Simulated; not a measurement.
**Molecular dynamics, with input and output: SiNH6ClF2 (part 1 of 3)**

- system: SiNH6ClF2
- method: RKS BLYP-D4/cc-pVDZ

It belongs to a series of runs on one base structure; here: dynamics from the highest image of the converged band. Figures and captions count atoms from 1; the log counts them from 0 in places.

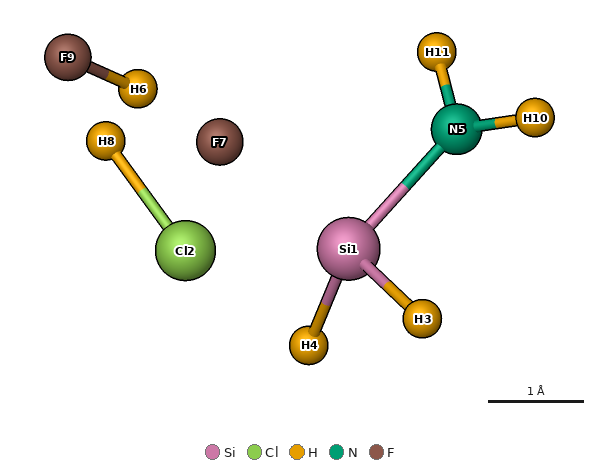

**Figure 1.** The structure as given in the input (ball-and-stick view, seen at a tilt; atoms are numbered from 1 in the order of the input). Bond lengths as drawn: Cl–H 1.53 Å, F–H 1.11 Å, H–N 1.02 Å, H–Si 1.49 to 1.51 Å and N–Si 1.73 Å.

**Input file**
```yaml
crystal:
  periodic: [false, false, false]
  atoms:
    - { symbol: Si, position_ang: [-0.710979, -0.609877, -0.389691] }
    - { symbol: Cl, position_ang: [1.520896, -1.560799, 0.46026] }
    - { symbol: H, position_ang: [-0.437732, -1.657721, -1.438914] }
    - { symbol: H, position_ang: [-1.803658, -1.142158, 0.48] }
    - { symbol: "N", position_ang: [-0.908307, 0.761712, -1.425263] }
    - { symbol: H, position_ang: [0.724748, 0.798611, 1.543791] }
    - { symbol: F, position_ang: [-0.364565, 0.625513, 1.047204] }
    - { symbol: H, position_ang: [1.861708, -0.349756, 1.33464] }
    - { symbol: F, position_ang: [1.778689, 0.718293, 1.895527] }
    - { symbol: H, position_ang: [-0.688904, 0.692367, -2.420491] }
    - { symbol: H, position_ang: [-0.971794, 1.723916, -1.086963] }
basis:
  gaussian: { orbitals: cc-pVDZ }
hamiltonian:
  xc: blyp
  dispersion: d4
md:
  timestep: 0.5
  n_steps: 200
  ensemble: nve
  temperature: 100.0
  initial_velocities: maxwell_boltzmann
  seed: 7445
```

Launch command:
```bash
dft run input.yaml --threads 2 --pin off --max-ram 3072MiB --backend cpu --events-out ev --progress --plain --runs-dir out
```

**Output**
```
Engine: dft, x86_64-unknown-linux-gnu
Functional definition: BLYP
  parameter beta = 0.0042
  parameter a = 0.04918
  parameter b = 0.132
  parameter c = 0.2533
  parameter d = 0.349
  exchange = b88_x(beta = beta)
  correlation = lyp_c(a = a, b = b, c = c, d = d)
1320 factors; their error is unknown
mean field evaluation 1: about -27412.1191 eV, gradient 7.2e1 eV
mean field evaluation 2: about -27365.7846 eV, gradient 1.4e2 eV
mean field evaluation 4: about -27421.6762 eV, gradient 1.2e1 eV
mean field evaluation 8: about -27421.9209 eV, gradient 1.4e-1 eV
mean field evaluation 16: about -27421.8688 eV, gradient 3.6e-4 eV
mean field -27421.86877394 eV, -1007.7350902320 hartree, gradient 3.4e-5 eV, S^2 0.000000; 0 other end points of the search recorded, 0 dependent functions left out
the calculation of the forces begins
reference -27421.86911340 eV, -1007.7351027069 hartree; 31, 31 occupied and 77, 77 virtual orbitals, 1320 factors
md step     0: t =     0.00 fs  T =   100.0 K  F+E_penalty+E_count = -27422.33156282 eV  E_kin = 0.116334 eV  conserved = -27422.21522882 eV  (29 SCF iters)
these checks for a lower state are left out or cut short: starts, cluster_reference, orbital_swaps, neighbouring_geometries, increment
1320 factors; their error is unknown
mean field -27421.86739748 eV, -1007.7350396482 hartree, gradient 2.1e-5 eV, S^2 0.000000; 0 other end points of the search recorded, 0 dependent functions left out
the calculation of the forces begins
reference -27421.86773685 eV, -1007.7350521197 hartree; 31, 31 occupied and 77, 77 virtual orbitals, 1320 factors
md step     1: t =     0.50 fs  T =    98.8 K  F+E_penalty+E_count = -27422.33015718 eV  E_kin = 0.114956 eV  conserved = -27422.21520135 eV  (30 SCF iters)
[... from here on the SCF iterations and repeated set-up lines of each step are left out, up to the last step ...]
md step     2: t =     1.00 fs  T =    95.6 K  F+E_penalty+E_count = -27422.32630584 eV  E_kin = 0.111168 eV  conserved = -27422.21513819 eV  (30 SCF iters)
md step     3: t =     1.50 fs  T =    91.0 K  F+E_penalty+E_count = -27422.32098024 eV  E_kin = 0.105916 eV  conserved = -27422.21506380 eV  (31 SCF iters)
md step     4: t =     2.00 fs  T =    86.2 K  F+E_penalty+E_count = -27422.31533429 eV  E_kin = 0.100330 eV  conserved = -27422.21500449 eV  (31 SCF iters)
md step     5: t =     2.50 fs  T =    81.9 K  F+E_penalty+E_count = -27422.31029371 eV  E_kin = 0.095315 eV  conserved = -27422.21497835 eV  (31 SCF iters)
md step     6: t =     3.00 fs  T =    78.5 K  F+E_penalty+E_count = -27422.30627332 eV  E_kin = 0.091285 eV  conserved = -27422.21498882 eV  (30 SCF iters)
md step     7: t =     3.50 fs  T =    75.7 K  F+E_penalty+E_count = -27422.30312122 eV  E_kin = 0.088097 eV  conserved = -27422.21502446 eV  (31 SCF iters)
md step     8: t =     4.00 fs  T =    73.3 K  F+E_penalty+E_count = -27422.30029332 eV  E_kin = 0.085229 eV  conserved = -27422.21506468 eV  (30 SCF iters)
md step     9: t =     4.50 fs  T =    70.6 K  F+E_penalty+E_count = -27422.29717326 eV  E_kin = 0.082085 eV  conserved = -27422.21508837 eV  (31 SCF iters)
md step    10: t =     5.00 fs  T =    67.3 K  F+E_penalty+E_count = -27422.29340414 eV  E_kin = 0.078322 eV  conserved = -27422.21508184 eV  (31 SCF iters)
md step    11: t =     5.50 fs  T =    63.7 K  F+E_penalty+E_count = -27422.28909984 eV  E_kin = 0.074055 eV  conserved = -27422.21504489 eV  (31 SCF iters)
md step    12: t =     6.00 fs  T =    60.0 K  F+E_penalty+E_count = -27422.28484303 eV  E_kin = 0.069851 eV  conserved = -27422.21499176 eV  (31 SCF iters)
md step    13: t =     6.50 fs  T =    57.2 K  F+E_penalty+E_count = -27422.28145659 eV  E_kin = 0.066509 eV  conserved = -27422.21494746 eV  (31 SCF iters)
md step    14: t =     7.00 fs  T =    55.6 K  F+E_penalty+E_count = -27422.27962703 eV  E_kin = 0.064693 eV  conserved = -27422.21493415 eV  (31 SCF iters)
md step    15: t =     7.50 fs  T =    55.5 K  F+E_penalty+E_count = -27422.27955781 eV  E_kin = 0.064597 eV  conserved = -27422.21496121 eV  (31 SCF iters)
md step    16: t =     8.00 fs  T =    56.6 K  F+E_penalty+E_count = -27422.28082758 eV  E_kin = 0.065809 eV  conserved = -27422.21501845 eV  (31 SCF iters)
md step    17: t =     8.50 fs  T =    58.0 K  F+E_penalty+E_count = -27422.28254739 eV  E_kin = 0.067467 eV  conserved = -27422.21508074 eV  (31 SCF iters)
md step    18: t =     9.00 fs  T =    59.0 K  F+E_penalty+E_count = -27422.28374993 eV  E_kin = 0.068630 eV  conserved = -27422.21511992 eV  (30 SCF iters)
md step    19: t =     9.50 fs  T =    59.1 K  F+E_penalty+E_count = -27422.28382326 eV  E_kin = 0.068705 eV  conserved = -27422.21511866 eV  (30 SCF iters)
md step    20: t =    10.00 fs  T =    58.2 K  F+E_penalty+E_count = -27422.28278052 eV  E_kin = 0.067703 eV  conserved = -27422.21507800 eV  (31 SCF iters)
md step    21: t =    10.50 fs  T =    56.9 K  F+E_penalty+E_count = -27422.28124659 eV  E_kin = 0.066230 eV  conserved = -27422.21501616 eV  (31 SCF iters)
md step    22: t =    11.00 fs  T =    56.1 K  F+E_penalty+E_count = -27422.28017791 eV  E_kin = 0.065217 eV  conserved = -27422.21496060 eV  (30 SCF iters)
md step    23: t =    11.50 fs  T =    56.3 K  F+E_penalty+E_count = -27422.28044201 eV  E_kin = 0.065508 eV  conserved = -27422.21493422 eV  (31 SCF iters)
md step    24: t =    12.00 fs  T =    58.0 K  F+E_penalty+E_count = -27422.28244544 eV  E_kin = 0.067496 eV  conserved = -27422.21494959 eV  (31 SCF iters)
md step    25: t =    12.50 fs  T =    61.0 K  F+E_penalty+E_count = -27422.28594826 eV  E_kin = 0.070947 eV  conserved = -27422.21500157 eV  (31 SCF iters)
md step    26: t =    13.00 fs  T =    64.5 K  F+E_penalty+E_count = -27422.29014062 eV  E_kin = 0.075069 eV  conserved = -27422.21507133 eV  (31 SCF iters)
md step    27: t =    13.50 fs  T =    67.7 K  F+E_penalty+E_count = -27422.29393457 eV  E_kin = 0.078801 eV  conserved = -27422.21513403 eV  (31 SCF iters)
md step    28: t =    14.00 fs  T =    69.8 K  F+E_penalty+E_count = -27422.29635282 eV  E_kin = 0.081185 eV  conserved = -27422.21516810 eV  (31 SCF iters)
md step    29: t =    14.50 fs  T =    70.2 K  F+E_penalty+E_count = -27422.29686814 eV  E_kin = 0.081706 eV  conserved = -27422.21516246 eV  (31 SCF iters)
md step    30: t =    15.00 fs  T =    69.2 K  F+E_penalty+E_count = -27422.29556955 eV  E_kin = 0.080447 eV  conserved = -27422.21512210 eV  (31 SCF iters)
md step    31: t =    15.50 fs  T =    67.1 K  F+E_penalty+E_count = -27422.29308339 eV  E_kin = 0.078017 eV  conserved = -27422.21506622 eV  (31 SCF iters)
md step    32: t =    16.00 fs  T =    64.7 K  F+E_penalty+E_count = -27422.29027216 eV  E_kin = 0.075251 eV  conserved = -27422.21502095 eV  (31 SCF iters)
md step    33: t =    16.50 fs  T =    62.6 K  F+E_penalty+E_count = -27422.28783112 eV  E_kin = 0.072824 eV  conserved = -27422.21500694 eV  (31 SCF iters)
md step    34: t =    17.00 fs  T =    61.0 K  F+E_penalty+E_count = -27422.28597218 eV  E_kin = 0.070944 eV  conserved = -27422.21502855 eV  (30 SCF iters)
md step    35: t =    17.50 fs  T =    59.6 K  F+E_penalty+E_count = -27422.28435952 eV  E_kin = 0.069289 eV  conserved = -27422.21507086 eV  (31 SCF iters)
md step    36: t =    18.00 fs  T =    57.8 K  F+E_penalty+E_count = -27422.28233820 eV  E_kin = 0.067230 eV  conserved = -27422.21510814 eV  (30 SCF iters)
md step    37: t =    18.50 fs  T =    55.2 K  F+E_penalty+E_count = -27422.27933461 eV  E_kin = 0.064218 eV  conserved = -27422.21511658 eV  (31 SCF iters)
md step    38: t =    19.00 fs  T =    51.7 K  F+E_penalty+E_count = -27422.27522143 eV  E_kin = 0.060135 eV  conserved = -27422.21508687 eV  (30 SCF iters)
md step    39: t =    19.50 fs  T =    47.6 K  F+E_penalty+E_count = -27422.27046064 eV  E_kin = 0.055432 eV  conserved = -27422.21502859 eV  (30 SCF iters)
md step    40: t =    20.00 fs  T =    43.8 K  F+E_penalty+E_count = -27422.26595912 eV  E_kin = 0.050994 eV  conserved = -27422.21496470 eV  (31 SCF iters)
md step    41: t =    20.50 fs  T =    41.1 K  F+E_penalty+E_count = -27422.26271263 eV  E_kin = 0.047791 eV  conserved = -27422.21492115 eV  (31 SCF iters)
md step    42: t =    21.00 fs  T =    40.0 K  F+E_penalty+E_count = -27422.26140328 eV  E_kin = 0.046488 eV  conserved = -27422.21491533 eV  (31 SCF iters)
md step    43: t =    21.50 fs  T =    40.6 K  F+E_penalty+E_count = -27422.26212785 eV  E_kin = 0.047179 eV  conserved = -27422.21494887 eV  (30 SCF iters)
md step    44: t =    22.00 fs  T =    42.4 K  F+E_penalty+E_count = -27422.26436678 eV  E_kin = 0.049358 eV  conserved = -27422.21500869 eV  (30 SCF iters)
md step    45: t =    22.50 fs  T =    44.8 K  F+E_penalty+E_count = -27422.26719020 eV  E_kin = 0.052118 eV  conserved = -27422.21507239 eV  (31 SCF iters)
md step    46: t =    23.00 fs  T =    46.8 K  F+E_penalty+E_count = -27422.26960933 eV  E_kin = 0.054493 eV  conserved = -27422.21511646 eV  (31 SCF iters)
md step    47: t =    23.50 fs  T =    48.0 K  F+E_penalty+E_count = -27422.27093849 eV  E_kin = 0.055813 eV  conserved = -27422.21512593 eV  (30 SCF iters)
md step    48: t =    24.00 fs  T =    48.1 K  F+E_penalty+E_count = -27422.27103458 eV  E_kin = 0.055936 eV  conserved = -27422.21509833 eV  (31 SCF iters)
md step    49: t =    24.50 fs  T =    47.5 K  F+E_penalty+E_count = -27422.27033443 eV  E_kin = 0.055289 eV  conserved = -27422.21504544 eV  (31 SCF iters)
md step    50: t =    25.00 fs  T =    47.0 K  F+E_penalty+E_count = -27422.26966742 eV  E_kin = 0.054678 eV  conserved = -27422.21498959 eV  (30 SCF iters)
md step    51: t =    25.50 fs  T =    47.2 K  F+E_penalty+E_count = -27422.26990523 eV  E_kin = 0.054950 eV  conserved = -27422.21495492 eV  (30 SCF iters)
md step    52: t =    26.00 fs  T =    48.7 K  F+E_penalty+E_count = -27422.27158795 eV  E_kin = 0.056632 eV  conserved = -27422.21495622 eV  (30 SCF iters)
md step    53: t =    26.50 fs  T =    51.3 K  F+E_penalty+E_count = -27422.27469748 eV  E_kin = 0.059706 eV  conserved = -27422.21499125 eV  (31 SCF iters)
md step    54: t =    27.00 fs  T =    54.7 K  F+E_penalty+E_count = -27422.27869256 eV  E_kin = 0.063651 eV  conserved = -27422.21504183 eV  (31 SCF iters)
md step    55: t =    27.50 fs  T =    58.2 K  F+E_penalty+E_count = -27422.28278931 eV  E_kin = 0.067706 eV  conserved = -27422.21508318 eV  (30 SCF iters)
md step    56: t =    28.00 fs  T =    61.2 K  F+E_penalty+E_count = -27422.28634310 eV  E_kin = 0.071246 eV  conserved = -27422.21509668 eV  (30 SCF iters)
md step    57: t =    28.50 fs  T =    63.7 K  F+E_penalty+E_count = -27422.28913792 eV  E_kin = 0.074059 eV  conserved = -27422.21507852 eV  (30 SCF iters)
md step    58: t =    29.00 fs  T =    65.7 K  F+E_penalty+E_count = -27422.29144659 eV  E_kin = 0.076406 eV  conserved = -27422.21504061 eV  (29 SCF iters)
md step    59: t =    29.50 fs  T =    67.8 K  F+E_penalty+E_count = -27422.29384539 eV  E_kin = 0.078840 eV  conserved = -27422.21500505 eV  (30 SCF iters)
md step    60: t =    30.00 fs  T =    70.4 K  F+E_penalty+E_count = -27422.29688039 eV  E_kin = 0.081889 eV  conserved = -27422.21499159 eV  (30 SCF iters)
md step    61: t =    30.50 fs  T =    73.7 K  F+E_penalty+E_count = -27422.30075557 eV  E_kin = 0.085746 eV  conserved = -27422.21500983 eV  (30 SCF iters)
md step    62: t =    31.00 fs  T =    77.5 K  F+E_penalty+E_count = -27422.30518309 eV  E_kin = 0.090129 eV  conserved = -27422.21505455 eV  (30 SCF iters)
md step    63: t =    31.50 fs  T =    81.1 K  F+E_penalty+E_count = -27422.30946164 eV  E_kin = 0.094353 eV  conserved = -27422.21510880 eV  (30 SCF iters)
md step    64: t =    32.00 fs  T =    83.9 K  F+E_penalty+E_count = -27422.31274105 eV  E_kin = 0.097590 eV  conserved = -27422.21515088 eV  (30 SCF iters)
md step    65: t =    32.50 fs  T =    85.3 K  F+E_penalty+E_count = -27422.31436133 eV  E_kin = 0.099198 eV  conserved = -27422.21516296 eV  (30 SCF iters)
md step    66: t =    33.00 fs  T =    85.1 K  F+E_penalty+E_count = -27422.31413520 eV  E_kin = 0.098998 eV  conserved = -27422.21513727 eV  (30 SCF iters)
md step    67: t =    33.50 fs  T =    83.7 K  F+E_penalty+E_count = -27422.31247102 eV  E_kin = 0.097392 eV  conserved = -27422.21507920 eV  (30 SCF iters)
md step    68: t =    34.00 fs  T =    81.9 K  F+E_penalty+E_count = -27422.31028477 eV  E_kin = 0.095278 eV  conserved = -27422.21500661 eV  (30 SCF iters)
md step    69: t =    34.50 fs  T =    80.6 K  F+E_penalty+E_count = -27422.30871525 eV  E_kin = 0.093771 eV  conserved = -27422.21494445 eV  (30 SCF iters)
md step    70: t =    35.00 fs  T =    80.6 K  F+E_penalty+E_count = -27422.30873297 eV  E_kin = 0.093817 eV  conserved = -27422.21491551 eV  (30 SCF iters)
md step    71: t =    35.50 fs  T =    82.4 K  F+E_penalty+E_count = -27422.31079280 eV  E_kin = 0.095864 eV  conserved = -27422.21492889 eV  (30 SCF iters)
md step    72: t =    36.00 fs  T =    85.7 K  F+E_penalty+E_count = -27422.31469139 eV  E_kin = 0.099715 eV  conserved = -27422.21497608 eV  (30 SCF iters)
md step    73: t =    36.50 fs  T =    90.0 K  F+E_penalty+E_count = -27422.31970172 eV  E_kin = 0.104668 eV  conserved = -27422.21503395 eV  (30 SCF iters)
md step    74: t =    37.00 fs  T =    94.4 K  F+E_penalty+E_count = -27422.32492931 eV  E_kin = 0.109853 eV  conserved = -27422.21507643 eV  (30 SCF iters)
md step    75: t =    37.50 fs  T =    98.5 K  F+E_penalty+E_count = -27422.32971618 eV  E_kin = 0.114629 eV  conserved = -27422.21508700 eV  (30 SCF iters)
md step    76: t =    38.00 fs  T =   102.1 K  F+E_penalty+E_count = -27422.33389833 eV  E_kin = 0.118832 eV  conserved = -27422.21506604 eV  (30 SCF iters)
md step    77: t =    38.50 fs  T =   105.5 K  F+E_penalty+E_count = -27422.33780083 eV  E_kin = 0.122771 eV  conserved = -27422.21502996 eV  (30 SCF iters)
md step    78: t =    39.00 fs  T =   109.2 K  F+E_penalty+E_count = -27422.34198716 eV  E_kin = 0.126985 eV  conserved = -27422.21500199 eV  (29 SCF iters)
md step    79: t =    39.50 fs  T =   113.4 K  F+E_penalty+E_count = -27422.34690044 eV  E_kin = 0.131900 eV  conserved = -27422.21500036 eV  (30 SCF iters)
md step    80: t =    40.00 fs  T =   118.2 K  F+E_penalty+E_count = -27422.35258056 eV  E_kin = 0.137551 eV  conserved = -27422.21502947 eV  (30 SCF iters)
md step    81: t =    40.50 fs  T =   123.4 K  F+E_penalty+E_count = -27422.35859463 eV  E_kin = 0.143516 eV  conserved = -27422.21507815 eV  (31 SCF iters)
md step    82: t =    41.00 fs  T =   128.1 K  F+E_penalty+E_count = -27422.36420702 eV  E_kin = 0.149082 eV  conserved = -27422.21512542 eV  (30 SCF iters)
md step    83: t =    41.50 fs  T =   132.0 K  F+E_penalty+E_count = -27422.36870252 eV  E_kin = 0.153552 eV  conserved = -27422.21515013 eV  (30 SCF iters)
md step    84: t =    42.00 fs  T =   134.6 K  F+E_penalty+E_count = -27422.37171726 eV  E_kin = 0.156578 eV  conserved = -27422.21513912 eV  (31 SCF iters)
md step    85: t =    42.50 fs  T =   136.1 K  F+E_penalty+E_count = -27422.37344402 eV  E_kin = 0.158351 eV  conserved = -27422.21509252 eV  (30 SCF iters)
md step    86: t =    43.00 fs  T =   137.2 K  F+E_penalty+E_count = -27422.37462924 eV  E_kin = 0.159605 eV  conserved = -27422.21502418 eV  (30 SCF iters)
md step    87: t =    43.50 fs  T =   138.7 K  F+E_penalty+E_count = -27422.37635073 eV  E_kin = 0.161392 eV  conserved = -27422.21495853 eV  (30 SCF iters)
md step    88: t =    44.00 fs  T =   141.6 K  F+E_penalty+E_count = -27422.37963591 eV  E_kin = 0.164714 eV  conserved = -27422.21492195 eV  (31 SCF iters)
md step    89: t =    44.50 fs  T =   146.2 K  F+E_penalty+E_count = -27422.38505336 eV  E_kin = 0.170122 eV  conserved = -27422.21493180 eV  (31 SCF iters)
md step    90: t =    45.00 fs  T =   152.5 K  F+E_penalty+E_count = -27422.39244519 eV  E_kin = 0.177457 eV  conserved = -27422.21498828 eV  (31 SCF iters)
md step    91: t =    45.50 fs  T =   159.8 K  F+E_penalty+E_count = -27422.40093082 eV  E_kin = 0.185859 eV  conserved = -27422.21507189 eV  (30 SCF iters)
md step    92: t =    46.00 fs  T =   166.8 K  F+E_penalty+E_count = -27422.40920649 eV  E_kin = 0.194054 eV  conserved = -27422.21515268 eV  (31 SCF iters)
```

Timing: the BLYP-D4/cc-pVDZ dynamics run behind this (11 atoms in its input) took 4.6 min of wall time on 2 threads of Intel Xeon Platinum 8488C (Sapphire Rapids), with a peak memory of 0.17 GiB. The host was shared with other jobs. The program was a development build.
